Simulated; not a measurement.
# Simulated STM of Ni(111)-(√3×√3)R30°-H, hcp site, part 3 of 3

Wanted: filled- and empty-state images of Ni(111)-(√3×√3)R30°-H, hcp site.

Plane-wave DFT, PBE-D3(BJ), built-in PAW (the session's first sound run).

So far, work function, upper face (eV): step 2 (relaxation) 5.13.

## Step 3: Images and spectra (continued)

Level of this step: plane-wave DFT, PBE-D3(BJ), built-in PAW; Tersoff-Hamann images.

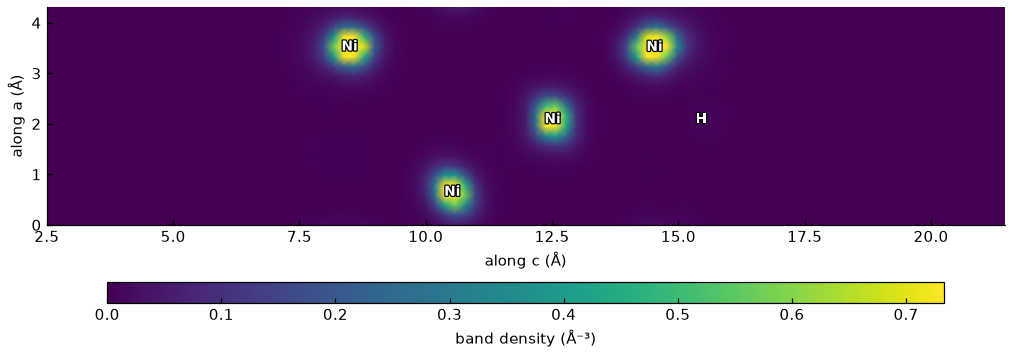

Band density in the ca plane at fractional y = 0.000, with atoms of Ni and H within 0.2 Å of it. The map starts off the cell's origin, so that atoms lie inside it. The far vacuum is left out of the map.

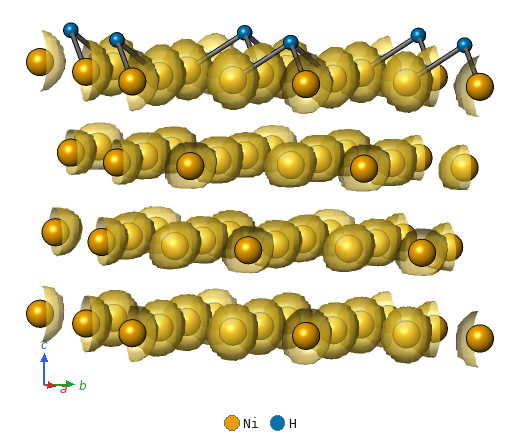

Surface of band density = 0.069 Å⁻³, which holds about 70 % of the integral of its size. 2×2×1 cells are drawn. Bonds to atoms that aren't drawn are left out.

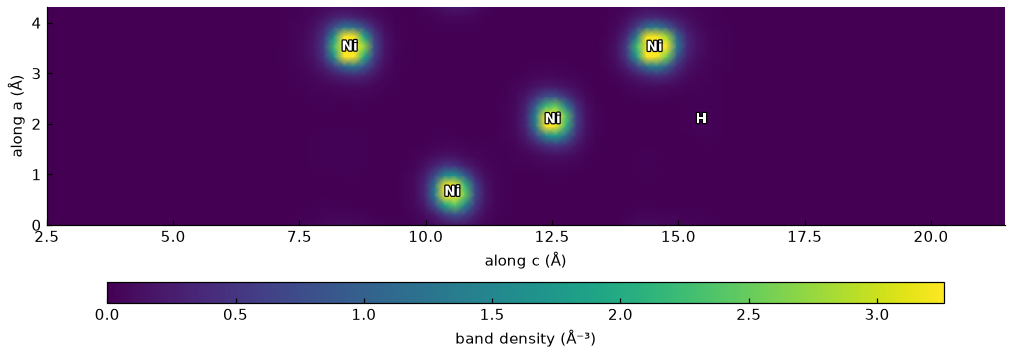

Band density in the ca plane at fractional y = 0.000, with atoms of Ni and H within 0.2 Å of it. The map starts off the cell's origin, so that atoms lie inside it. The far vacuum is left out of the map.

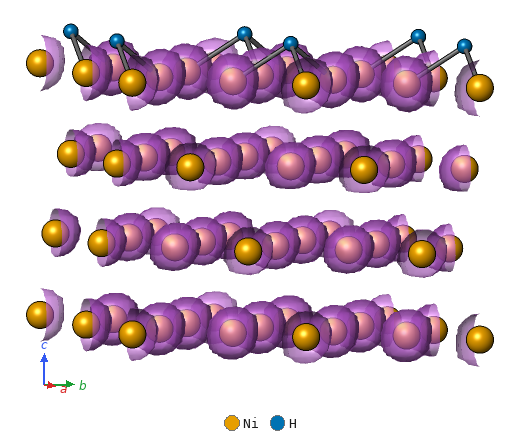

Surface of band density = 0.33 Å⁻³, which holds about 70 % of the integral of its size. 2×2×1 cells are drawn. Bonds to atoms that aren't drawn are left out.

By hand: a state at energy E under a flat barrier decays with κ = 0.512 √(barrier in eV) Å⁻¹. For the window at +0.2 V the mean barrier is 5.14 − (+0.10) = 5.04 eV, so κ = 1.15 Å⁻¹ for states at the zone centre; the fit gives 1.22 Å⁻¹. It is larger, as for states with momentum along the surface, which decay faster.

Over the biases and setpoints the corrugation runs from 0.011 to 0.18 Å.

## Step 4: The same run with other settings

A run with a changed input: it repeats the earlier run that gave the images with kpoints.mp_grid.grid from [18, 18, 1] to [4, 4, 1]; its output block differs too.

File input.yaml:

```yaml
crystal:
  lattice:
    - [4.3111019473, 0.0, 0.0]
    - [2.1555509736, 3.7335238047, 0.0]
    - [0.0, 0.0, 23.7552513246]
  atoms:
    - { symbol: Ni, position: [-1.7e-09, 0.0, 0.3578156208], spin: 0.7 }
    - { symbol: Ni, position: [0.333333335, 0.3333333317, 0.3578156208], spin: 0.7 }
    - { symbol: Ni, position: [0.6666666667, 0.6666666683, 0.3578156208], spin: 0.7 }
    - { symbol: Ni, position: [0.0, 0.6666666667, 0.4433660921], spin: 0.7 }
    - { symbol: Ni, position: [0.3333333333, 0.0, 0.4433660921], spin: 0.7 }
    - { symbol: Ni, position: [0.6666666667, 0.3333333333, 0.4433660921], spin: 0.7 }
    - { symbol: Ni, position: [0.0, 0.3333333333, 0.5274279493], spin: 0.7 }
    - { symbol: Ni, position: [0.3333333333, 0.6666666667, 0.5274279493], spin: 0.7 }
    - { symbol: Ni, position: [0.6666666667, 0.0, 0.5269459672], spin: 0.7 }
    - { symbol: Ni, position: [-0.0015480562, 0.0, 0.6118761632], spin: 0.7 }
    - { symbol: Ni, position: [0.3348813896, 0.3317852771, 0.6118761632], spin: 0.7 }
    - { symbol: Ni, position: [0.6666666667, 0.6682147229, 0.6118761632], spin: 0.7 }
    - { symbol: H, position: [0.6666666667, 1.0, 0.6506103313] }
magnetization:
  spin_polarized: true
kpoints:
  mp_grid: { grid: [4, 4, 1] }
hamiltonian:
  xc: pbe
  dispersion: d3bj
scf:
  occupations: { method: fermi_dirac, width: 0.05 }
  convergence: { dr2_threshold: 1.0e-09 }
  n_extra_bands: 26
efield:
  axis: 3
  dipole_correction: true
  ramp_position: 0.97
  ramp_width: 0.06
output:
  band_densities: [{ e_range: [-0.7, 0] }, { e_range: [0, 0.7] }]
  write_potential: true
  write_density: true
  volumetric_format: npy
basis:
  ecutwfc: "600 eV"
```

Started as:

```sh
$ dft run input.yaml --threads 4 --pin off --max-ram 12288MiB --backend cpu --events-out ev --progress --plain --runs-dir out
```

Numbers of over 12 decimals in the logs are rounded to 6 here.

Log:

```text
[...]
Crystal: 13 atoms, lattice volume = 382.355 Å³
Basis set: ecut = 600 eV, 12833 PW (Γ)
Bands: 135, of which v1, the nominal top of the filled ones, is band 109 counted from 1 (108 counted from 0)
Symmetry: 6 space group operations
k-points: 4 of 16 (time reversal used)
[...]
Starting moments: Σ|m| = 8.4 μB on 12 of 13 sites
[...]
SCF iter   1: F=—  HF=-70082.954353 eV  |F-HF|=—  |Δ(HF+E_count)|=         —  Δρ=4.27e-2 (↑1.75e-2 ↓4.27e-2)  dr2=7.82e0  dr2_m=2.48e0  M=10.283 μB ∫|m|=10.855 μB  β_m=1.00  ethr=3.10e-3  p=0.000 e·Å  D=9.10e-8 V/Å  ΔV_dip=-0.00 eV  dr2_dipole=4.43e-2  V_vac-E_F(+/−)=7.20/7.20 eV  ⟨swp⟩=9.8  Hψ=6151  notcnv=0  defer=38
[...]
SCF iter  20: F=-70093.410035 eV  HF=-70093.410035 eV  |F-HF|=1.14e-9  |Δ(HF+E_count)|=  1.89e-10  Δρ=2.55e-7 (↑8.55e-8 ↓2.55e-7)  dr2=7.81e-10  dr2_m=3.01e-11  M=8.102 μB ∫|m|=9.153 μB  ethr=1.00e-12  p=-0.006 e·Å  D=-2.84e-3 V/Å  ΔV_dip=0.07 eV  dr2_dipole=2.15e-10  V_vac-E_F(+/−)=5.14/5.07 eV  ⟨swp⟩=12.6  Hψ=4545  notcnv=0
SCF 1 converged in 20 iterations: F = -70093.410035 eV  dr2 = 7.81e-10
[...]
SCF converged after 20 iterations
Magnetization: 8.1023 μB (112.5512 up, 104.4488 down)
Absolute magnetization: 9.1617 μB (∫|ρ↑−ρ↓|, with the PAW one-centre terms)
[...]
Per-site moments (μB) at R_I (Å): [(0.751993, 1.026719), (0.751993, 1.026719), (0.751993, 1.026719), (0.786216, 1.011014), (0.786216, 1.011014), (0.786216, 1.011014), (0.728344, 1.014844), (0.728344, 1.014844), (0.778106, 1.011014), (0.532631, 0.701564), (0.532631, 0.701564), (0.532631, 0.701564), (-0.00548813, 0.701564)]
Free energy (F): -70093.410035 eV
[...]
Internal energy: -70093.214258 eV  (E = F + TS)
E sigma→0 (E₀):  -70093.312147 eV
Entropy (-TS):   -0.195777 eV (-15.060 meV/atom)
Fermi energy:    2.941176 eV
Dipole field:    D = -0.002821 V/Å  (p = -0.005962 e·Å, saw-weighted, corrected)
Work function:   Φ+ = 5.1417 eV   Φ− = 5.0747 eV
[...]
--- Band table (eV; the first three rows and the last of 8) ---
  k-point 0 ↑: bands = [... 105 lower, 2.1407, 2.1427, 2.1427, 2.1972, 2.1972, 2.3026, 2.3026, 2.8945, ... 22 higher]
  k-point 1 ↑: bands = [... 105 lower, 2.2071, 2.2300, 2.2725, 2.3069, 2.3154, 2.3565, 3.1910, 3.9278, ... 22 higher]
  k-point 2 ↑: bands = [... 105 lower, 2.1902, 2.2103, 2.2496, 2.2844, 2.3296, 2.4869, 2.5296, 2.8209, ... 22 higher]
  k-point 3 ↓: bands = [... 105 lower, 3.0085, 3.0113, 3.1318, 3.1931, 3.2020, 3.2254, 3.3692, 3.3780, ... 22 higher]
--- Band densities, each state counted as filled ---
  window                                       electrons  max residual (eV)  cut levels
  e_range: [-0.7, 0]                5.437500 + 11.937500             2.5e-6           0
  e_range: [0, 0.7]                  1.125000 + 8.375000             1.0e-4           0
```

Run time: 45 s. Hardware: 4 threads of Arm Neoverse V1, shared host; peak memory 2.1 GiB.

| quantity | this run | earlier run | difference |
| --- | --- | --- | --- |
| work function, upper face (eV) | 5.142 | 5.144 | -0.0025 |
| work function, lower face (eV) | 5.075 | 5.052 | 0.022 |
| dipole along the normal (e·Å) | -0.005962 | -0.008173 | 0.0022 |
| total moment (μB) | 8.102 | 7.551 | 0.55 |
| decay constant at -0.7 V (Å⁻¹) | 1.295 | 1.289 | 0.0063 |
| corrugation at -0.7 V, setpoint from 2.5 Å (Å) | 0.1027 | 0.07395 | 0.029 |
| corrugation at -0.7 V, setpoint from 2.5 Å, polarised tip (Å) | 0.1317 | 0.1039 | 0.028 |
| decay constant at +0.7 V (Å⁻¹) | 1.226 | 1.210 | 0.015 |
| corrugation at +0.7 V, setpoint from 2.5 Å (Å) | 0.1026 | 0.1766 | -0.074 |

What moves beyond 0.01 in its unit (for the dipole 0.5 % and 5e-5 e·Å, for corrugations under 0.1 Å a tenth of their size): dipole along the normal (+0.00221 e·Å), total moment (+0.551 μB), corrugation at +0.7 V, setpoint from 2.5 Å (-0.074 Å), corrugation at -0.7 V, setpoint from 2.5 Å (+0.0287 Å) and corrugation at -0.7 V, setpoint from 2.5 Å, polarised tip (+0.0278 Å), among others.

The change shows in the results, which are not taken further.

## Step 5: Varying the input

Another changed input: it repeats the earlier run that gave the images with scf.lower_state_search to off and kpoints.mp_grid.grid from [18, 18, 1] to [6, 6, 1]; its output block differs too.

Changes to input.yaml since step 4:

```diff
@@ -22,3 +22,3 @@
 kpoints:
-  mp_grid: { grid: [4, 4, 1] }
+  mp_grid: { grid: [6, 6, 1] }
 hamiltonian:
@@ -30,2 +30,3 @@
   n_extra_bands: 26
+  lower_state_search: "off"
 efield:
```

Log:

```text
[...]
Crystal: 13 atoms, lattice volume = 382.355 Å³
Basis set: ecut = 600 eV, 12833 PW (Γ)
Bands: 135, of which v1, the nominal top of the filled ones, is band 109 counted from 1 (108 counted from 0)
Symmetry: 6 space group operations
k-points: 7 of 36 (time reversal used)
[...]
Starting moments: Σ|m| = 8.4 μB on 12 of 13 sites
[...]
SCF iter   1: F=—  HF=-70096.243873 eV  |F-HF|=—  |Δ(HF+E_count)|=         —  Δρ=3.80e-2 (↑2.29e-2 ↓3.80e-2)  dr2=3.60e1  dr2_m=8.30e-1  M=6.530 μB ∫|m|=6.897 μB  β_m=0.30  ethr=3.10e-3  p=0.000 e·Å  D=9.10e-8 V/Å  ΔV_dip=-0.00 eV  dr2_dipole=2.29e0  V_vac-E_F(+/−)=9.34/9.34 eV  ⟨swp⟩=8.6  Hψ=10226  notcnv=0  defer=84
[...]
SCF iter  10: F=—  HF=-70093.467022 eV  |F-HF|=—  |Δ(HF+E_count)|=   3.60e-3  Δρ=2.77e-3 (↑2.44e-3 ↓2.77e-3)  dr2=2.61e-3  dr2_m=2.35e-2  M=7.749 μB ∫|m|=8.685 μB  β_m=1.20  ethr=2.38e-6  p=-0.006 e·Å  D=-2.98e-3 V/Å  ΔV_dip=0.07 eV  dr2_dipole=5.96e-5  V_vac-E_F(+/−)=5.18/5.11 eV  ⟨swp⟩=1.9  Hψ=2269  notcnv=0  defer=196
[...]
spin-set hold released at iteration 10 (site moments contracting): the magnetisation degrees of freedom join the quasi-Newton model from the next iteration; the mixer history was flushed
SCF iter  11: F=—  HF=-70093.462711 eV  |F-HF|=—  |Δ(HF+E_count)|=   4.31e-3  Δρ=8.98e-4 (↑4.61e-4 ↓8.98e-4)  dr2=1.34e-2  dr2_m=3.16e-4  M=7.760 μB ∫|m|=8.782 μB  β_m=0.34  ethr=1.20e-6  p=-0.006 e·Å  D=-3.01e-3 V/Å  ΔV_dip=0.07 eV  dr2_dipole=8.97e-4  V_vac-E_F(+/−)=5.18/5.11 eV  ⟨swp⟩=2.4  Hψ=3197  notcnv=0  defer=196
[...]
SCF iter  33: F=-70093.474891 eV  HF=-70093.474891 eV  |F-HF|=7.57e-10  |Δ(HF+E_count)|=  2.91e-10  Δρ=2.21e-7 (↑1.98e-7 ↓2.21e-7)  dr2=5.80e-10  dr2_m=2.58e-11  M=7.860 μB ∫|m|=8.943 μB  ethr=1.00e-12  p=-0.007 e·Å  D=-3.33e-3 V/Å  ΔV_dip=0.08 eV  dr2_dipole=2.17e-11  V_vac-E_F(+/−)=5.17/5.09 eV  ⟨swp⟩=13.6  Hψ=8445  notcnv=0
SCF 1 converged in 33 iterations: F = -70093.474891 eV  dr2 = 5.80e-10
[...]
SCF converged after 33 iterations
Magnetization: 7.8599 μB (112.4300 up, 104.5700 down)
Absolute magnetization: 8.9523 μB (∫|ρ↑−ρ↓|, with the PAW one-centre terms)
[...]
Per-site moments (μB) at R_I (Å): [(0.742747, 1.026719), (0.742747, 1.026719), (0.742747, 1.026719), (0.740625, 1.011014), (0.740625, 1.011014), (0.740625, 1.011014), (0.701558, 1.014844), (0.701558, 1.014844), (0.745042, 1.011014), (0.537330, 0.701564), (0.537330, 0.701564), (0.537330, 0.701564), (-0.00596717, 0.701564)]
Free energy (F): -70093.474891 eV
[...]
Internal energy: -70093.294113 eV  (E = F + TS)
E sigma→0 (E₀):  -70093.384502 eV
Entropy (-TS):   -0.180779 eV (-13.906 meV/atom)
Fermi energy:    2.924744 eV
Dipole field:    D = -0.003326 V/Å  (p = -0.007027 e·Å, saw-weighted, corrected)
Work function:   Φ+ = 5.1723 eV   Φ− = 5.0932 eV
[...]
--- Band table (eV; the first three rows and the last of 14) ---
  k-point 0 ↑: bands = [... 105 lower, 2.1364, 2.1364, 2.1430, 2.1768, 2.1768, 2.2949, 2.2949, 2.8870, ... 22 higher]
  k-point 1 ↑: bands = [... 105 lower, 2.1621, 2.1714, 2.2415, 2.2607, 2.2801, 2.3137, 2.7775, 3.8158, ... 22 higher]
  k-point 2 ↑: bands = [... 105 lower, 2.2217, 2.2697, 2.2943, 2.3116, 2.3453, 2.4477, 3.1304, 3.3129, ... 22 higher]
  k-point 6 ↓: bands = [... 105 lower, 2.8137, 2.8137, 2.8336, 2.9059, 2.9059, 2.9109, 3.1509, 3.1509, ... 22 higher]
--- Band densities, each state counted as filled ---
  window                                       electrons  max residual (eV)  cut levels
  e_range: [-0.7, 0]                5.916667 + 12.111111             3.0e-6           0
  e_range: [0, 0.7]                  1.166667 + 7.972222             3.6e-5           0
```

Wall time 92 s (4 threads); peak memory 2.5 GiB.

| quantity | this run | earlier run | difference |
| --- | --- | --- | --- |
| work function, upper face (eV) | 5.172 | 5.144 | 0.028 |
| work function, lower face (eV) | 5.093 | 5.052 | 0.041 |
| dipole along the normal (e·Å) | -0.007027 | -0.008173 | 0.0011 |
| total moment (μB) | 7.860 | 7.551 | 0.31 |
| decay constant at -0.7 V (Å⁻¹) | 1.275 | 1.289 | -0.013 |
| corrugation at -0.7 V, setpoint from 2.5 Å (Å) | 0.08381 | 0.07395 | 0.0099 |
| corrugation at -0.7 V, setpoint from 2.5 Å, polarised tip (Å) | 0.1097 | 0.1039 | 0.0058 |
| decay constant at +0.7 V (Å⁻¹) | 1.224 | 1.210 | 0.014 |
| corrugation at +0.7 V, setpoint from 2.5 Å (Å) | 0.1652 | 0.1766 | -0.011 |

What moves beyond 0.01 in its unit (for the dipole 0.5 % and 5e-5 e·Å, for corrugations under 0.1 Å a tenth of their size): dipole along the normal (+0.00115 e·Å), total moment (+0.309 μB), work function, lower face (+0.0409 eV), work function, upper face (+0.028 eV) and decay constant at +0.7 V (+0.0142 Å⁻¹), among others.

The change shows in the results, which are not taken further.

## Step 6: What came out

```yaml
work_function: 5.14 eV
filled_states_sample_bias_minus_0p2_v_setpoint_the_mean_density_at_2p5_a: corrugation 0.078 Å, highest over H
filled_states_sample_bias_minus_0p2_v_setpoint_the_mean_density_at_4_a: corrugation 0.024 Å, highest over H
filled_states_sample_bias_minus_0p7_v_setpoint_the_mean_density_at_2p5_a: corrugation 0.074 Å, highest over H
filled_states_sample_bias_minus_0p7_v_setpoint_the_mean_density_at_4_a: corrugation 0.026 Å, highest over H
filled_states_sample_bias_minus_1p5_v_setpoint_the_mean_density_at_2p5_a: corrugation 0.036 Å, highest over H
filled_states_sample_bias_minus_1p5_v_setpoint_the_mean_density_at_4_a: corrugation 0.011 Å, highest over H
empty_states_sample_bias_plus_0p2_v_setpoint_the_mean_density_at_2p5_a: corrugation 0.13 Å, highest over H
empty_states_sample_bias_plus_0p2_v_setpoint_the_mean_density_at_4_a: corrugation 0.048 Å, highest over H
empty_states_sample_bias_plus_0p7_v_setpoint_the_mean_density_at_2p5_a: corrugation 0.18 Å, highest over H
empty_states_sample_bias_plus_0p7_v_setpoint_the_mean_density_at_4_a: corrugation 0.070 Å, highest over H
empty_states_sample_bias_plus_1p5_v_setpoint_the_mean_density_at_2p5_a: corrugation 0.12 Å, highest over H
empty_states_sample_bias_plus_1p5_v_setpoint_the_mean_density_at_4_a: corrugation 0.037 Å, highest over H
```

What this shows: The bright spots lie over H in the filled states and over H in the empty states, with corrugations from 0.011 to 0.18 Å. Between 3 and 5 Å the density falls as exp(−2κz) with κ from 1.17 to 1.31 Å⁻¹, so the current drops by a factor of 10 to 14 per ångström. A spin-polarised tip changes the corrugation; over all biases run the largest change is from 0.13 to 0.16 Å. The Tersoff-Hamann model takes an s-wave tip and leaves out forces between tip and sample. Images nearer than 3 Å are at the edge of what it can describe. The in-plane cell was held at the value typed in, not relaxed. The magnetic order is the one reached from the typed start; other orders were not compared.

[Logs are printed without paths, hosts, clocks, repeated set-up lines and the standing remarks that a program may print on its own settings, such as how far it seeks lower states.]

[Hosts, paths, dates, database ids (printed as entryN), source tags and the programs' standing remarks are cut or masked in the printed files.]
